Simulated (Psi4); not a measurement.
**Single-point calculation of C$_{2}$HF$_{5}$**

- system: C$_{2}$HF$_{5}$, SMILES FC(F)C(F)(F)F
- method: M06-2X/cc-pVDZ, RKS (Psi4 1.11)

The geometry comes from this level: PBE0-D4/def2-TZVP.

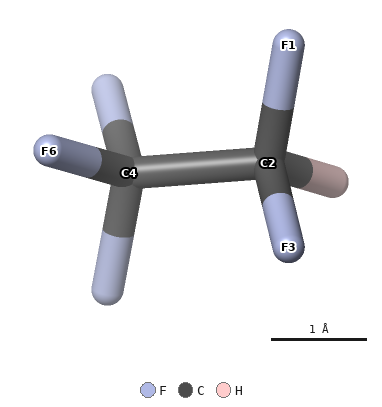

Figure 1. The input geometry (stick view, seen at a tilt; atoms are numbered from 1 in the order of the input). Bond lengths as drawn: C–C 1.53 Å, C–F 1.32 to 1.34 Å and C–H 1.09 Å.

## Input file (calc.in)
```
memory 2.2 GB

molecule {
  F      1.108900    -0.553860     1.234420
  C      0.191970    -0.710550     0.267130
  F     -0.910270    -1.264250     0.795780
  C     -0.167930     0.666540    -0.306450
  F      0.918210     1.227580    -0.833280
  F     -0.654150     1.470010     0.628030
  F     -1.077870     0.524920    -1.267700
  H      0.591130    -1.360390    -0.517920
  symmetry c1
  no_reorient
  no_com
}

set basis cc-pVDZ
set reference rks
set puream true
set e_convergence 1e-09
set d_convergence 1e-08
set scf_type pk
set dft_radial_points 99
set dft_spherical_points 590

e_tot, wfn = energy("m06-2x", return_wfn=True)
oeprop(wfn, "MAYER_INDICES", "MULLIKEN_CHARGES", "LOWDIN_CHARGES")
```

Hardware: 1 thread of Intel Xeon @ 2.90GHz (Ice Lake), 32 GiB of memory available, shared host.

Command:
```bash
psi4 -n 1 calc.in calc.out
```

## The program's output
```
Psi4 1.11 release

   => Loading Basis Set <=

    Name: CC-PVDZ
    Role: ORBITAL
    Keyword: BASIS

         ---------------------------------------------------------
                                   SCF
                              RKS Reference
                        1 Threads,   2098 MiB Core
         ---------------------------------------------------------

  ==> Geometry <==

    Molecular point group: c1
    Full point group: C1

    Geometry (in Angstrom), charge = 0, multiplicity = 1:

       Center              X                  Y                   Z               Mass
    ------------   -----------------  -----------------  -----------------  -----------------
         F            1.108900000000    -0.553860000000     1.234420000000    18.998403162730
         C            0.191970000000    -0.710550000000     0.267130000000    12.000000000000
         F           -0.910270000000    -1.264250000000     0.795780000000    18.998403162730
         C           -0.167930000000     0.666540000000    -0.306450000000    12.000000000000
         F            0.918210000000     1.227580000000    -0.833280000000    18.998403162730
         F           -0.654150000000     1.470010000000     0.628030000000    18.998403162730
         F           -1.077870000000     0.524920000000    -1.267700000000    18.998403162730
         H            0.591130000000    -1.360390000000    -0.517920000000     1.007825032230

  Running in c1 symmetry.

  Rotational constants: A =      0.11918  B =      0.07819  C =      0.06650 [cm^-1]
  Rotational constants: A =   3572.92435  B =   2344.12961  C =   1993.53887 [MHz]
  Nuclear repulsion =  360.708080505770283

  Charge       = 0
  Multiplicity = 1
  Electrons    = 58
  Nalpha       = 29
  Nbeta        = 29

  ==> Algorithm <==

  SCF Algorithm Type is PK.
  DIIS enabled.
  MOM disabled.
  Fractional occupation disabled.
  Guess Type is SAD.
  Energy threshold   = 1.00e-09
  Density threshold  = 1.00e-08
  Integral threshold = 1.00e-12

  ==> Primary Basis <==

  Basis Set: CC-PVDZ
    Blend: CC-PVDZ
    Number of shells: 45
    Number of basis functions: 103
    Number of Cartesian functions: 110
    Spherical Harmonics?: true
    Max angular momentum: 2

  ==> DFT Potential <==

   => LibXC <=

    Version 7.1.2

   => Composite Functional: M06-2X <=

    Deriv               =              1
    GGA                 =           TRUE
    Meta                =           TRUE

    Exchange Hybrid     =           TRUE
    MP2 Hybrid          =          FALSE

   => Exchange Functionals <=

    1.0000   XC_HYB_MGGA_X_M06_2X

   => Exact (HF) Exchange <=

    0.5400               HF

   => Correlation Functionals <=

    1.0000   XC_MGGA_C_M06_2X

   => LibXC Density Thresholds  <==

    XC_MGGA_C_M06_2X:  1.00E-12
    XC_HYB_MGGA_X_M06_2X:  1.00E-15

   => Molecular Quadrature <=

    Radial Scheme          =       TREUTLER
    Pruning Scheme         =           NONE
    Nuclear Scheme         =       TREUTLER

    Blocking Scheme        =         OCTREE
    BS radius alpha        =              1
    Pruning alpha          =              1
    Radial Points          =             99
    Spherical Points       =            590
    Total Points           =         442721
    Total Blocks           =           3215
    Max Points             =            256
    Max Functions          =            103
    Weights Tolerance      =       1.00E-15

  ==> Integral Setup <==

  Using in-core PK algorithm.
   Calculation information:
      Number of atoms:                   8
      Number of AO shells:              45
      Number of primitives:            159
      Number of atomic orbitals:       110
      Number of basis functions:       103

      Integral cutoff                 1.00e-12
      Number of threads:                 1

  Performing in-core PK
  Using 28692092 doubles for integral storage.
  We computed 482270 shell quartets total.
  Whereas there are 536130 unique shell quartets.

  ==> DiskJK: Disk-Based J/K Matrices <==

    J tasked:                  Yes
    K tasked:                  Yes
    wK tasked:                  No
    Memory [MiB]:              858
    Schwarz Cutoff:          1E-12

  Cached 25.0% of DFT collocation blocks in 0.624 [GiB].

  Minimum eigenvalue in the overlap matrix is 4.3857286481E-03.
  Reciprocal condition number of the overlap matrix is 1.0084733381E-03.
    Using symmetric orthogonalization.

  ==> Pre-Iterations <==

  SCF Guess: Superposition of Atomic Densities via on-the-fly atomic UHF (no occupation information).

   -------------------------
    Irrep   Nso     Nmo
   -------------------------
     A        103     103
   -------------------------
    Total     103     103
   -------------------------

  ==> Iterations <==

                        Total Energy        Delta E     RMS |[F,P]|

   @RKS iter SAD:  -575.54238186411010   -5.75542e+02   0.00000e+00
   @RKS iter   1:  -575.79409064759602   -2.51709e-01   4.75845e-03 ADIIS/DIIS
   @RKS iter   2:  -575.78935810095777    4.73255e-03   5.08723e-03 ADIIS/DIIS
   @RKS iter   3:  -575.87380835026465   -8.44502e-02   3.26589e-04 ADIIS/DIIS
   @RKS iter   4:  -575.87425979453258   -4.51444e-04   9.12487e-05 DIIS
   @RKS iter   5:  -575.87429827781682   -3.84833e-05   3.76338e-05 DIIS
   @RKS iter   6:  -575.87430420231806   -5.92450e-06   9.25940e-06 DIIS
   @RKS iter   7:  -575.87430450058594   -2.98268e-07   2.36020e-06 DIIS
   @RKS iter   8:  -575.87430452670492   -2.61190e-08   4.62173e-07 DIIS
   @RKS iter   9:  -575.87430452753074   -8.25821e-10   1.79385e-07 DIIS
   @RKS iter  10:  -575.87430452764181   -1.11072e-10   4.64378e-08 DIIS
   @RKS iter  11:  -575.87430452765000   -8.18545e-12   9.30808e-09 DIIS
  Energy and wave function converged.

  ==> Post-Iterations <==

   Electrons on quadrature grid:
      Ntotal   =   58.0000000751 ; deviation = 7.506e-08

    Orbital Energies [Eh]
    ---------------------

    Doubly Occupied:

       1A    -25.308806     2A    -25.308801     3A    -25.307734
       4A    -25.293594     5A    -25.293592     6A    -10.813470
       7A    -10.741445     8A     -1.490747     9A     -1.434129
      10A     -1.395161    11A     -1.394037    12A     -1.372110
      13A     -0.899104    14A     -0.795357    15A     -0.719977
      16A     -0.713474    17A     -0.713021    18A     -0.665386
      19A     -0.657623    20A     -0.585442    21A     -0.581910
      22A     -0.580011    23A     -0.554352    24A     -0.541224
      25A     -0.539078    26A     -0.522617    27A     -0.516771
      28A     -0.509294    29A     -0.436039

    Virtual:

      30A      0.107370    31A      0.134503    32A      0.158313
      33A      0.257277    34A      0.274264    35A      0.294564
      36A      0.318061    37A      0.436611    38A      0.481810
      39A      0.489547    40A      0.515603    41A      0.547093
      42A      0.593809    43A      0.644614    44A      0.733141
      45A      0.955958    46A      0.984457    47A      1.031956
      48A      1.087976    49A      1.109002    50A      1.115474
      51A      1.166596    52A      1.245708    53A      1.279415
      54A      1.289737    55A      1.307003    56A      1.319013
      57A      1.360560    58A      1.366957    59A      1.398149
      60A      1.421481    61A      1.430691    62A      1.453427
      63A      1.483906    64A      1.524900    65A      1.661684
      66A      1.713540    67A      1.752266    68A      1.770070
      69A      1.788013    70A      1.865646    71A      1.947230
      72A      1.984104    73A      2.288475    74A      2.359092
      75A      2.439277    76A      2.470184    77A      2.588554
      78A      2.674446    79A      3.558742    80A      3.597055
      81A      3.598607    82A      3.602844    83A      3.603439
      84A      3.604962    85A      3.616158    86A      3.621177
      87A      3.630314    88A      3.647330    89A      3.665854
      90A      3.678314    91A      3.719241    92A      3.724907
      93A      3.858602    94A      3.918984    95A      3.925213
      96A      4.003756    97A      4.083895    98A      4.088229
      99A      4.113873   100A      4.152290   101A      4.168298
     102A      4.189695   103A      4.205331

    Final Occupation by Irrep:
              A
    DOCC [    29 ]
    NA   [    29 ]
    NB   [    29 ]

  @RKS Final Energy:  -575.87430452765000

   => Energetics <=

    Nuclear Repulsion Energy =            360.7080805057702833
    One-Electron Energy =               -1516.5367229663256694
    Two-Electron Energy =                 610.4221367682747541
    DFT Exchange-Correlation Energy =     -30.4677988353694538
    Empirical Dispersion Energy =           0.0000000000000000
    VV10 Nonlocal Energy =                  0.0000000000000000
    Total Energy =                       -575.8743045276499970

Computation Completed

Properties will be evaluated at   0.000000,   0.000000,   0.000000 [a0]

Properties computed using the SCF density matrix

 Multipole Moments:

 ------------------------------------------------------------------------------------
     Multipole            Electronic (a.u.)      Nuclear  (a.u.)        Total (a.u.)
 ------------------------------------------------------------------------------------

 L = 1.  Multiply by 2.5417464519 to convert [e a0] to [Debye]
 Dipole X            :          9.2896312           -9.0730476            0.2165836
 Dipole Y            :        -21.1974944           20.8156167           -0.3818777
 Dipole Z            :         -8.4312303            8.0528978           -0.3783325
 Magnitude           :                                                    0.5795468

 ------------------------------------------------------------------------------------

	total time  =         51 seconds =       0.85 minutes

Properties will be evaluated at   0.000000,   0.000000,   0.000000 [a0]
OEProp: No title given, name of density matrix used for the following properties is 'SCF density'
  Mulliken Charges: (a.u.)
   Center  Symbol    Alpha    Beta     Spin     Total
       1     F     4.59654  4.59654  0.00000 -0.19308
       2     C     2.81273  2.81273  0.00000  0.37454
       3     F     4.59654  4.59654  0.00000 -0.19309
       4     C     2.76791  2.76791  0.00000  0.46417
       5     F     4.58508  4.58508  0.00000 -0.17016
       6     F     4.57933  4.57933  0.00000 -0.15867
       7     F     4.58509  4.58509  0.00000 -0.17018
       8     H     0.47676  0.47676  0.00000  0.04648

   Total alpha = 29.00000, Total beta = 29.00000, Total charge = -0.00000

  Lowdin Charges: (a.u.)
   Center  Symbol    Alpha    Beta     Spin     Total
       1     F     4.48314  4.48314  0.00000  0.03373
       2     C     3.03561  3.03561  0.00000 -0.07122
       3     F     4.48314  4.48314  0.00000  0.03372
       4     C     3.10092  3.10092  0.00000 -0.20183
       5     F     4.47128  4.47128  0.00000  0.05744
       6     F     4.46523  4.46523  0.00000  0.06954
       7     F     4.47129  4.47129  0.00000  0.05742
       8     H     0.48939  0.48939  0.00000  0.02121

  Total alpha = 29.00000, Total beta = 29.00000, Total charge = -0.00000

  Mayer Bond Indices:

  Irrep: 1 Size: 8 x 8

                 1                   2                   3                   4                   5

    1     0.00000000000000     1.11668720781253     0.01570368365302     0.02508572835680     0.00139538485316
    2     1.11668720781253     0.00000000000000     1.11668027369163     0.95721773394510     0.02066158487886
    3     0.01570368365302     1.11668027369163     0.00000000000000     0.02508722846933     0.00394217359317
    4     0.02508572835680     0.95721773394510     0.02508722846933     0.00000000000000     1.15397100305862
    5     0.00139538485316     0.02066158487886     0.00394217359317     1.15397100305862     0.00000000000000
    6     0.00130758790958     0.01794453066613     0.00130910081230     1.17043572492030     0.01331484587698
    7     0.00394217826534     0.02066390680752     0.00139379733005     1.15394173082532     0.01352939632902
    8     0.00767154026833     0.94037522255739     0.00767009789706    -0.00231277087023     0.00386467505388

                 6                   7                   8

    1     0.00130758790958     0.00394217826534     0.00767154026833
    2     0.01794453066613     0.02066390680752     0.94037522255739
    3     0.00130910081230     0.00139379733005     0.00767009789706
    4     1.17043572492030     1.15394173082532    -0.00231277087023
    5     0.01331484587698     0.01352939632902     0.00386467505388
    6     0.00000000000000     0.01331420891693     0.00825061073098
    7     0.01331420891693     0.00000000000000     0.00387146972781
    8     0.00825061073098     0.00387146972781     0.00000000000000

  Atomic Valences:

 #  #
 Irrep: 1
      1:    1.171793311118774
      2:    4.190230460359158
      3:    1.171786355446564
      4:    4.483426378705220
      5:    1.210679063643697
      6:    1.225876609833204
      7:    1.210656688202000
      8:    0.969390845365218

    Psi4 run time: 0:00:51.42
```

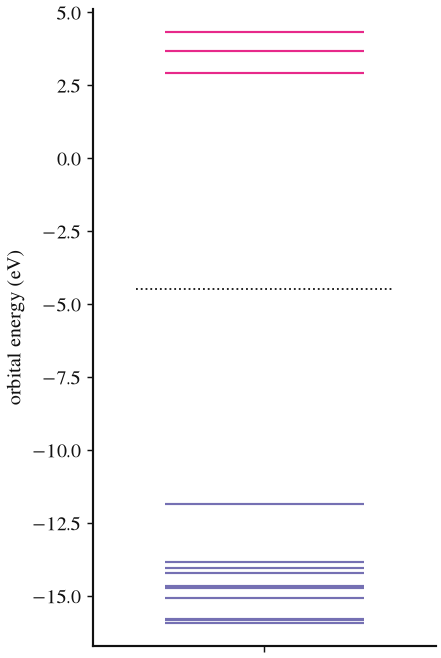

Figure 2. Orbital energies near the frontier; the dotted line parts filled from empty levels, and levels within 0.02 eV of each other stand side by side. Highest filled −11.87 eV, lowest empty 2.92 eV, 14.79 eV apart.

## Key numbers

```csv
quantity,value
outcome,converged
total energy,−575.874305 hartree
basis functions,103
HOMO,−11.87 eV
LUMO,2.92 eV
dipole moment,1.47 D
wall time,53 s
peak memory,1.1 GiB
```
